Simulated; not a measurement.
**Single-point calculation, with input and output: EuZn**

- system: EuZn (Pm-3m, 2 atoms in the cell)
- method: DFT, PBE, plane waves, PAW, spin-polarised

The structure was built on a prototype by a generator; it need not be a known phase. Some settings of this run were made unusual or wrong on purpose.

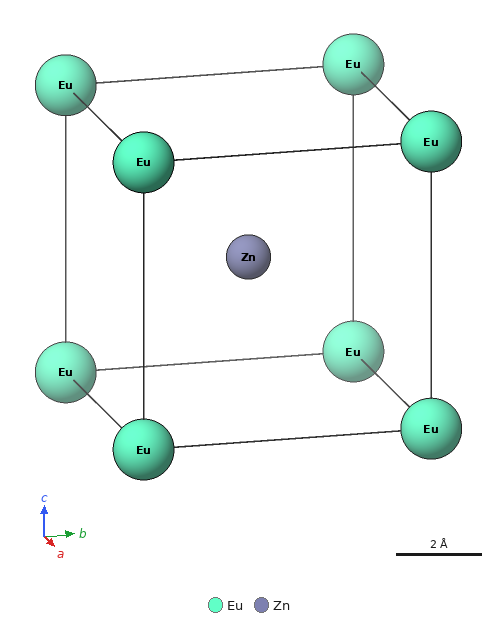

**Figure 1.** The structure as given in the input (ball-and-stick view of the cell of the calculation, seen slightly off an axis). An atom can appear more than once, as a periodic image.

### Input file
```yaml
crystal:
  lattice:
    - [7.07691203, 0.0, 0.0]
    - [0.0, 7.07691203, 0.0]
    - [0.0, 0.0, 7.07691203]
  atoms:
    - { symbol: Eu, position: [0.0, 0.0, 0.0], spin: 7.47 }
    - { symbol: Zn, position: [0.5, 0.5, 0.5] }
basis:
  ecutwfc: 420
kpoints:
  mp_grid: { grid: [8, 8, 8] }
hamiltonian:
  xc: pbe
scf:
  occupations: { method: gaussian, width: 0.05 }
  lower_state_search: "off"
  max_iter: 80
output:
  forces: true
  eigenvalues: true
  stress: true
magnetization:
  spin_polarized: true
```

Machine: 8 threads of Intel Xeon @ 2.50GHz (Skylake/Cascade Lake), 32 GiB of memory available, shared host.

Launched with:
```bash
dft run input.yaml --threads 8 --pin off --max-ram 14336MiB --backend cpu --events-out ev --progress --plain --runs-dir out
```

### Log
```
Engine: dft, x86_64-unknown-linux-gnu
Pseudopotentials: kind: paw
Pseudopotential: Eu, paw, valence charge 17, recommended cutoff 420 eV (normal), Eu.paw
Pseudopotential: Zn, paw, valence charge 12, recommended cutoff 420 eV (normal), Zn.paw
Functional definition: PBE
  parameter kappa = 0.804
  parameter beta = 0.06672455060314922
  exchange = pbe_x(kappa = kappa, mu = beta*pi^2/3)
  correlation = pbe_c(beta = beta)
Crystal: 2 atoms, lattice volume = 354.431 Å³
Basis set: ecut = 420 eV, 6931 PW (Γ), exchange–correlation on 96×96×96 points (8 copies of the dense FFT grid, shifted against one another)
Bands: 23, of which v1, the nominal top of the filled ones, is band 15 counted from 1 (14 counted from 0)
Symmetry: 48 space group operations
Space group: Pm-3m (ITA 221), of the structure as read, at distance tolerance 7.1e-5 Å
Magnetic group: BNS 221.92 (UNI 1594), of the structure as read, at distance tolerance 7.1e-5 Å
k-points: 35 of 512
Non-local potential: Eu, projectors of the file, l = 0: 3, l = 1: 2, l = 2: 2, l = 3: 3
Non-local potential: Zn, projectors of the file, l = 0: 2, l = 1: 2, l = 2: 3, l = 3: 1
PAW form: soft (Blöchl's): semilocal exchange-correlation on the pseudo side does not see the compensation charge
PAW one-centre angular grid: Eu, 590 points (default); XC on 64 Gauss nodes
PAW one-centre angular grid: Zn, 590 points (default); XC on 64 Gauss nodes
Starting moments: Σ|m| = 7.47 μB on 1 of 2 sites
Initial wavefunctions: pseudopotential atomic-orbital guess
Functional: x = pbe(κ = 0.804, μ = 0.2195149727645171), c = pbe(β = 0.06672455060314922)
SCF iter   1: F=—  HF=-12082.427243 eV  |F-HF|=—  |Δ(HF+E_count)|=         —  Δρ=1.08e-1 (↑1.08e-1 ↓4.25e-2)  dr2=5.61e1  dr2_m=8.57e0  M=5.000 μB ∫|m|=5.013 μB  β_m=0.30  ethr=3.10e-3  ⟨swp⟩=6.3  Hψ=7339  notcnv=0
preconditioner: auto → Resta (q_TF=auto, 1.798 Å⁻¹)  ε∞=3.7  [insulator: Δε(μ)=1.287 eV  Ē_g=5.532 eV  σ=0.050 eV  W_gap=0.71  n_scr=32 (ndim 8)  ℏωp=9.0 eV  f_vac=0.490  D(μ)=67.30/eV (n_scr^D=1212)  ε∞_Penn≈3.7]
spin=Collinear: Resta preconditioning applied to the charge; magnetization (m = ρ↑ − ρ↓) channel mixes plain (no charge-response kernel on spin).
SCF iter   2: F=—  HF=-12111.677280 eV  |F-HF|=—  |Δ(HF+E_count)|=    2.93e1  Δρ=2.73e-1 (↑2.73e-1 ↓8.55e-2)  dr2=4.99e2  dr2_m=3.04e1  M=2.698 μB ∫|m|=2.898 μB  β_m=0.30  ethr=3.10e-3  ⟨swp⟩=5.1  Hψ=5448  notcnv=0  defer=73
preconditioner: auto → none  [metal: Δε(μ)=0.003 eV  Ē_g=6.261 eV  σ=0.050 eV  W_gap=0.04  n_scr=32 (ndim 8)  ℏωp=9.0 eV  f_vac=0.491  D(μ)=10.62/eV (n_scr^D=80)]
SCF iter   3: F=—  HF=-12080.132805 eV  |F-HF|=—  |Δ(HF+E_count)|=    3.15e1  Δρ=1.08e-1 (↑1.08e-1 ↓9.62e-2)  dr2=5.45e-1  dr2_m=3.39e1  M=7.000 μB ∫|m|=7.098 μB  β_m=1.00  ethr=3.10e-3  ⟨swp⟩=7.1  Hψ=7014  notcnv=5  defer=129
SCF iter   4: F=—  HF=-12071.920233 eV  |F-HF|=—  |Δ(HF+E_count)|=    8.21e0  Δρ=1.67e-2 (↑1.67e-2 ↓8.57e-3)  dr2=3.19e-1  dr2_m=4.92e-1  M=7.000 μB ∫|m|=7.153 μB  β_m=1.00  ethr=1.88e-3  ⟨swp⟩=3.9  Hψ=4648  notcnv=0  defer=92
SCF iter   5: F=—  HF=-12076.722019 eV  |F-HF|=—  |Δ(HF+E_count)|=    4.80e0  Δρ=8.21e-3 (↑8.21e-3 ↓2.68e-3)  dr2=3.58e-1  dr2_m=3.54e-2  M=7.000 μB ∫|m|=7.129 μB  β_m=0.30  ethr=1.10e-3  ⟨swp⟩=3.2  Hψ=3133  notcnv=0  defer=91
Mixer restart at iter 5: flushing history
spin-set hold released at iteration 5 (site moments contracting): the magnetisation degrees of freedom join the quasi-Newton model from the next iteration; the mixer history was flushed
SCF iter   6: F=—  HF=-12079.606526 eV  |F-HF|=—  |Δ(HF+E_count)|=    2.88e0  Δρ=3.14e-3 (↑3.14e-3 ↓2.99e-3)  dr2=7.23e-2  dr2_m=1.04e-2  M=7.000 μB ∫|m|=7.107 μB  β_m=0.58  ethr=1.10e-3  ⟨swp⟩=5.5  Hψ=5114  notcnv=0  defer=131
SCF iter   7: F=—  HF=-12082.588556 eV  |F-HF|=—  |Δ(HF+E_count)|=    2.98e0  Δρ=2.44e-3 (↑1.91e-3 ↓2.44e-3)  dr2=4.42e-2  dr2_m=2.11e-3  M=7.000 μB ∫|m|=7.083 μB  β_m=0.52  ethr=2.49e-4  ⟨swp⟩=5.4  Hψ=5383  notcnv=0  defer=155
SCF iter   8: F=—  HF=-12082.602937 eV  |F-HF|=—  |Δ(HF+E_count)|=   1.44e-2  Δρ=1.71e-3 (↑1.71e-3 ↓1.05e-3)  dr2=2.33e-3  dr2_m=6.08e-3  M=7.000 μB ∫|m|=7.078 μB  β_m=0.67  ethr=1.52e-4  ⟨swp⟩=4.0  Hψ=3680  notcnv=0  defer=150
SCF iter   9: F=—  HF=-12082.605639 eV  |F-HF|=—  |Δ(HF+E_count)|=   2.70e-3  Δρ=4.29e-4 (↑1.62e-4 ↓4.29e-4)  dr2=4.27e-4  dr2_m=2.16e-4  M=7.000 μB ∫|m|=7.079 μB  β_m=0.69  ethr=8.04e-6  ⟨swp⟩=2.8  Hψ=3290  notcnv=0  defer=145
SCF iter  10: F=—  HF=-12082.605755 eV  |F-HF|=—  |Δ(HF+E_count)|=   1.15e-4  Δρ=1.56e-4 (↑1.33e-4 ↓1.56e-4)  dr2=1.40e-4  dr2_m=1.79e-5  M=7.000 μB ∫|m|=7.079 μB  β_m=0.58  ethr=1.47e-6  ⟨swp⟩=2.3  Hψ=2666  notcnv=0  defer=137
SCF iter  11: F=—  HF=-12082.605691 eV  |F-HF|=—  |Δ(HF+E_count)|=   6.33e-5  Δρ=4.65e-5 (↑4.44e-5 ↓4.65e-5)  dr2=4.30e-6  dr2_m=4.81e-6  M=7.000 μB ∫|m|=7.079 μB  β_m=0.60  ethr=4.82e-7  ⟨swp⟩=2.2  Hψ=2013  notcnv=0  defer=136
SCF iter  12: F=—  HF=-12082.605774 eV  |F-HF|=—  |Δ(HF+E_count)|=   8.24e-5  Δρ=8.11e-6 (↑8.11e-6 ↓6.91e-6)  dr2=1.40e-7  dr2_m=1.23e-7  M=7.000 μB ∫|m|=7.079 μB  β_m=0.69  ethr=1.48e-8  ⟨swp⟩=2.0  Hψ=2498  notcnv=0  defer=134
SCF iter  13: F=-12082.605774 eV  HF=-12082.605774 eV  |F-HF|=3.31e-10  |Δ(HF+E_count)|=   3.75e-8  Δρ=1.12e-6 (↑4.43e-7 ↓1.12e-6)  dr2=1.71e-9  dr2_m=1.29e-9  M=7.000 μB ∫|m|=7.079 μB  ethr=3.45e-10  ⟨swp⟩=12.6  Hψ=10241  notcnv=0
SCF 1 converged in 13 iterations: F = -12082.605774 eV  dr2 = 1.71e-9
  greatest PAW one-centre occupation: 1.003 electrons in one spin orbital (limit 2), on the Eu atom at site 0 (counted from 0), in its partial waves of l = 0
```

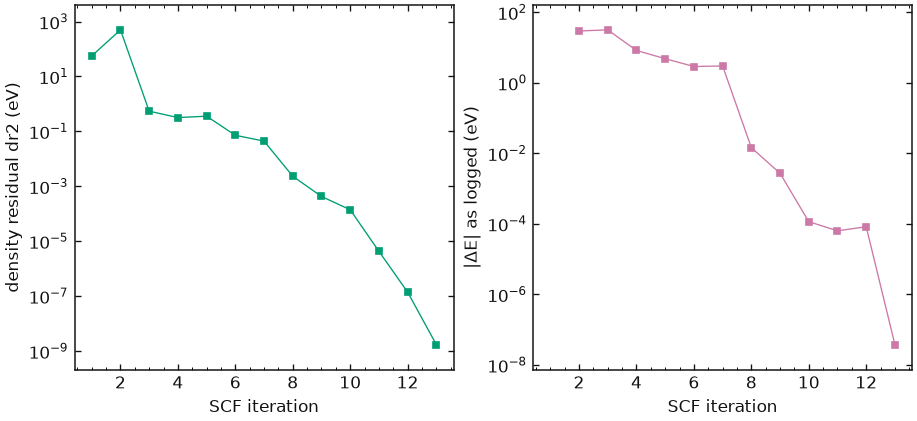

**Figure 2.** Convergence of the self-consistent field: density residual dr2 and size of the energy change against the SCF iteration. The residual comes down, with one marked jump up, by a factor of about 9, at step 2.

```
SCF converged after 13 iterations
Magnetization: 7.0000 μB (18.0000 up, 11.0000 down)
Absolute magnetization: 7.0786 μB (∫|ρ↑−ρ↓|, with the PAW one-centre terms)
Spin contamination: 0.0084 ħ² per cell (⟨S²⟩ above its minimum at these occupations)
Per-site moments (μB) at R_I (Å): [(7.036391041144715, 2.528124059310177), (-0.010734556404277468, 2.528124059310177)]
Free energy (F): -12082.605774 eV
Harris-Foulkes:  -12082.605774 eV  (|F-HF|=3.31e-10)
Internal energy: -12082.605774 eV  (E = F + TS)
E sigma→0 (E₀):  -12082.605774 eV
Fermi energy:    -0.278022 eV
--- Per-component energies (eV) ---
  E_band       = -310.215178
  E_kinetic    = 465.932928
  E_local      = -6074.938339  (includes V_loc(G=0)·N_el)
  E_nonlocal   = 1103.571635
  E_hartree    = 2532.419248
  E_xc         = -303.856546
  E_vxc        = -240.253135  (∫ρ·V_xc dr)
  E_paw        = -8222.974802  (= ΣΔE_a)
  E_vpaw       = -629.366358  (= ΣTr[D̂ρ^β])
  E_aug_tail   = -0.000368  (compensation charges beyond the density's cutoff)
  E_ewald      = -1582.759530
  E_smearing   = -0.000000  (= −TS)
  E_closure    = 0.000000  (closes the sum)
  Σ components = -12082.605774   (vs F -12082.605774, Δ=0.00e0)
--- Forces (eV/Å), atoms counted from 1 ---
  atom   1  Eu    -0.00000000     0.00000000    -0.00000000
  atom   2  Zn     0.00000000    -0.00000000    -0.00000000
  max |Σ_I F_I| component: 5.05e-29 eV/Å
--- Stress (GPa, compression-positive) ---
       -0.177121      -0.000000       0.000000
        0.000000      -0.177121       0.000000
        0.000000      -0.000000      -0.177121
  P = ⅓ Tr σ = -0.1771 GPa (-1.771 kbar)
--- Band table (eV; the first three rows and the last of 70) ---
  k-point 0 ↑: bands = ["-43.5125", "-22.3055", "-22.3055", "-22.3055", "-7.6782", "-7.6782", "-7.6782", "-7.6782", "-7.6782", "-3.6341", "-1.8780", "-1.8780", "-1.8780", "-1.8775", "-1.8775", "-1.8775", "-1.8775", "-1.5645", "0.2761", "0.2761", "0.6061", "0.6061", "0.6061"]
  k-point 1 ↑: bands = ["-43.5125", "-22.3056", "-22.3055", "-22.3055", "-7.6782", "-7.6782", "-7.6782", "-7.6782", "-7.6782", "-3.6250", "-1.8781", "-1.8780", "-1.8780", "-1.8777", "-1.8775", "-1.8774", "-1.8774", "-1.5651", "0.2686", "0.2817", "0.5669", "0.5669", "0.6078"]
  k-point 2 ↑: bands = ["-43.5125", "-22.3056", "-22.3055", "-22.3055", "-7.6782", "-7.6782", "-7.6782", "-7.6782", "-7.6781", "-3.6026", "-1.8781", "-1.8781", "-1.8779", "-1.8779", "-1.8776", "-1.8772", "-1.8772", "-1.5707", "0.2860", "0.2953", "0.4972", "0.4972", "0.6120"]
  k-point 34 ↓: bands = ["-40.3393", "-19.9395", "-19.9395", "-19.9395", "-7.6790", "-7.6790", "-7.6790", "-7.6785", "-7.6785", "-3.5093", "-0.6919", "0.4509", "0.4509", "0.4509", "0.9788", "0.9788", "0.9788", "1.4846", "1.4846", "1.9468", "1.9468", "1.9468", "2.8056"]
```

### Outcome

```csv
quantity,value
outcome,converged
space group (tolerance 0.01 Å),Pm-3m (221)
electrons treated,29
free energy,−12082.6058 eV
Fermi energy,−0.278 eV
gap on the k-point mesh,0.83 eV
net moment of the cell,7.00 μB
integrated absolute moment,7.08 μB
pressure,−0.18 GPa
largest force (length of the vector),under 0.001 eV/Å
wall time,12 s (CPU time 76 s)
peak memory,1.2 GiB
```

### What went wrong

The input was spoiled on purpose: a lattice typed in bohr (`crystal.lattice`). Numbers in bohr are read as ångström, so the cell is 1.89 times too large and the atoms hardly bond. The run converged all the same; its numbers are those of the faulty input and shouldn't be used.
